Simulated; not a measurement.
# ZnIF (1T monolayer (Janus)): band edges against the vacuum level, part 2 of 2

Wanted: ionisation potential and electron affinity of ZnIF (1T monolayer (Janus)) from density functionals and G0W0.

Density functionals and G0W0, plane waves, PAW, Coulomb interaction cut off across the vacuum. Known limits of the many-body steps: not at the basis limit; coarse mesh for a sheet; d shell near the gap, gap tends to lie low; no spin-orbit coupling.

So far. Step 6 (G0W0@PBE, 93 bands, 6×6×1 mesh): The gap on the mesh goes from 1.41 eV to 3.18 eV, a correction of +1.77 eV. The program marks an edge row as in doubt. Between the two edge states, bare exchange in place of the xc potential would open the gap by 6.60 eV, and correlation takes back 4.83 eV. Step 7 (G0W0@PBE, 230 bands, 6×6×1 mesh): Against the run with 6×6×1 mesh, 75 empty bands, screening to 21 eV, the gap moves by +0.04 eV.

## Step 8: G0W0@PBE, 475 bands, 6×6×1 mesh

Level of this step: G0W0 on PBE, plane waves, PAW.

The input, input.yaml:

```yaml
crystal:
  lattice:
    - [3.7535973276, 0.0, 0.0]
    - [-1.8767986638, 3.2507106413, 0.0]
    - [0.0, 0.0, 28.2]
  atoms:
    - { symbol: Zn, position: [0.0, 0.0, 0.5154609544] }
    - { symbol: F, position: [0.3333333333, 0.6666666667, 0.5444144043] }
    - { symbol: I, position: [0.6666666667, 0.3333333333, 0.4555855957] }
  periodic: [true, true, false]
kpoints:
  mp_grid: { grid: [6, 6, 1] }
hamiltonian:
  xc: pbe
scf:
  occupations: { method: fixed }
  convergence: { dr2_threshold: 1.0e-10 }
gw:
  n_empty_bands: 457
  ecut_chi: 70.0
  qp_bands: [v2, c2]
  qp_kpoints: band_edges
  screening: { model: contour_deformation }
```

Run with:

```sh
$ dft run input.yaml --threads 4 --pin off --max-ram 13824MiB --backend cpu --events-out ev --progress --plain --runs-dir out
```

Numbers of over 12 decimals in the logs are rounded to 6 here.

What it wrote:

```text
[...]
Crystal: 3 atoms, lattice volume = 344.092 Å³
Basis set: ecut = 420 eV, 6779 PW (Γ)
Bands: 22, of which v1, the nominal top of the filled ones, is band 18 counted from 1 (17 counted from 0)
Symmetry: 6 space group operations
[...]
k-points: 7 of 36 (time reversal used)
[...]
5    20      0.1229    -5.7354    -3.2951    -9.8688  0.7826     0.9864     0.9612  root
     6    17     -7.9892   -23.4067     4.0151   -18.2352  0.6967    -9.2431    -9.1456  root ?
     6    18     -6.9618   -21.6654     2.5911   -17.9544  0.7495    -8.1690    -8.0817  root ?
     6    19     -2.8353   -10.8704    -3.3709   -15.4338  0.7664    -1.5282    -1.6428  root ?
     6    20      0.0994    -6.4101    -3.4718   -10.7370  0.7802     0.9761     0.9545  root
[key lines of the parts left out:]
SCF converged after 11 iterations
Free energy (F): -11640.791563 eV
Fermi energy:    -5.464269 eV
```

The job ended after 5 min (4 threads of Arm Neoverse V1, shared host; peak memory 4.7 GiB; 20 min of CPU time).

This step gave:

```yaml
bands_summed: 475
plane_waves_in_the_screening_matrix: 501
g0w0_gap_on_the_mesh: 3.324 eV
k_of_the_valence_top: 0, 0, 0
k_of_the_conduction_bottom: 0, 0, 0
starting_gap_on_the_mesh: 1.414 eV
least_direct_g0w0_gap_on_the_computed_points: 3.324 eV
```

Against the run with 6×6×1 mesh, 212 empty bands, screening to 42 eV, the gap moves by +0.10 eV.

## Step 9: G0W0@PBE, 858 bands, 6×6×1 mesh

Edit input.yaml of step 8 so:

```diff
@@ -16,6 +16,5 @@
   occupations: { method: fixed }
-  convergence: { dr2_threshold: 1.0e-10 }
 gw:
-  n_empty_bands: 457
-  ecut_chi: 70.0
+  n_empty_bands: 840
+  ecut_chi: 105.0
   qp_bands: [v2, c2]
```

What it wrote:

```text
[...]
Crystal: 3 atoms, lattice volume = 344.092 Å³
Basis set: ecut = 420 eV, 6779 PW (Γ)
Bands: 22, of which v1, the nominal top of the filled ones, is band 18 counted from 1 (17 counted from 0)
Symmetry: 6 space group operations
[...]
k-points: 7 of 36 (time reversal used)
[...]
5    20      0.1230    -5.7355    -3.3687    -9.8689  0.7827     0.9079     0.8878  root
     6    17     -7.9891   -23.4065     3.9656   -18.2350  0.6948    -9.3130    -9.1949  root ?
     6    18     -6.9617   -21.6652     2.5035   -17.9542  0.7470    -8.2925    -8.1691  root ?
     6    19     -2.8352   -10.8703    -3.4848   -15.4337  0.7648    -1.6838    -1.7566  root ?
     6    20      0.0995    -6.4102    -3.5525   -10.7370  0.7788     0.8889     0.8738  root
[key lines of the parts left out:]
SCF converged after 8 iterations
Free energy (F): -11640.791563 eV
Fermi energy:    -5.464160 eV
```

Run time: 20 min. Hardware: 4 threads; peak memory 9.8 GiB.

This step gave:

```
bands summed                                 : 858
plane waves in the screening matrix          : 845
G0W0 gap on the mesh                         : 3.383 eV
k of the valence top                         : 0, 0, 0
k of the conduction bottom                   : 0, 0, 0
starting gap on the mesh                     : 1.414 eV
least direct G0W0 gap on the computed points : 3.383 eV
```

Against the run with 6×6×1 mesh, 457 empty bands, screening to 70 eV, the gap moves by +0.06 eV.

## Step 10: Edges on one scale

Energies in eV below the vacuum level of the top face. Times are wall times on 4 threads of Arm Neoverse V1, shared host, good to a factor of about two.

```csv
level,mesh,ionisation potential,electron affinity,difference,time
PBE,6×6×1,5.74,4.33,1.41,5.9 s
r2SCAN,9×9×1,5.89,4.02,1.87,9.8 s
HSE06,6×6×1,6.19,3.73,2.46,97 s
PBE0,6×6×1,6.55,3.39,3.16,95 s
"G0W0@PBE, 93 bands",6×6×1,6.23,3.04,3.18,20 s
"G0W0@PBE, 230 bands",6×6×1,6.46,3.23,3.23,63 s
"G0W0@PBE, 475 bands",6×6×1,6.71,3.39,3.32,5 min
"G0W0@PBE, 858 bands",6×6×1,6.89,3.50,3.38,20 min
```

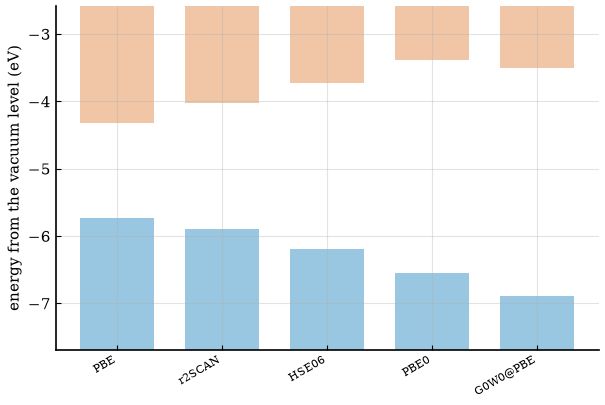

Valence (lower) and conduction (upper) bands against the vacuum level.

## Step 11: Summary of results

| Item | Value |
| --- | --- |
| PBE | IP 5.74 eV, EA 4.33 eV |
| r2SCAN | IP 5.89 eV, EA 4.02 eV |
| HSE06 | IP 6.19 eV, EA 3.73 eV |
| PBE0 | IP 6.55 eV, EA 3.39 eV |
| G0W0@PBE, 858 bands (short of the band limit) | IP 6.89 eV, EA 3.50 eV |
| estimated G0W0 limit | IP 7.10 eV, EA 3.65 eV |
| known limits | not at the basis limit; coarse mesh for a sheet; d shell near the gap, gap tends to lie low; no spin-orbit coupling |

**Reading.** From 93 to 858 bands the ionisation potential grows by +0.66 eV while the gap changes by +0.20 eV. A line in one over the bands estimates limits of 7.10 eV and 3.65 eV; the pair below gives 6.95 eV for the first, so the estimate is still climbing and is likely low. Against PBE, G0W0 at that limit moves the valence edge by −1.36 eV and the conduction edge by +0.68 eV. The sheet has a dipole: the vacuum levels of its two faces differ (by 0.55 eV in one of the runs), so the bottom face's values shift. Absolute G0W0 levels, the valence edge above all, usually converge more slowly with bands than the gap, and all values hold for this one mesh. The mesh in the plane is coarse for a sheet; gap and any exciton binding can still move on denser ones. A d shell, filled or nearly so, lies near the gap. One-shot GW converges very slowly in bands there, not always from below, and on a semilocal start the gap tends to come out low; starts rich in exact exchange can overshoot instead. The many-body steps are scalar-relativistic: spin-orbit coupling is not in them. The program marks a band-edge row as in doubt, so the gap is less sure than its digits.

[Paths, hosts, dates, memory and timing lines, banners, echoed tables and standing remarks are left out of the program output.]

[Logs are printed without paths, hosts, clocks, repeated set-up lines and the standing remarks that a program may print on its own settings, such as how far it seeks lower states.]

[Runs of the session that timed out or met a known fault of the program may be left out.]

[Cells called generated may have been cut or substituted from an entry of the Crystallography Open Database or the Materials Project.]

[Hosts, paths, dates, database ids (printed as entryN), source tags and the programs' standing remarks are cut or masked in the printed files.]
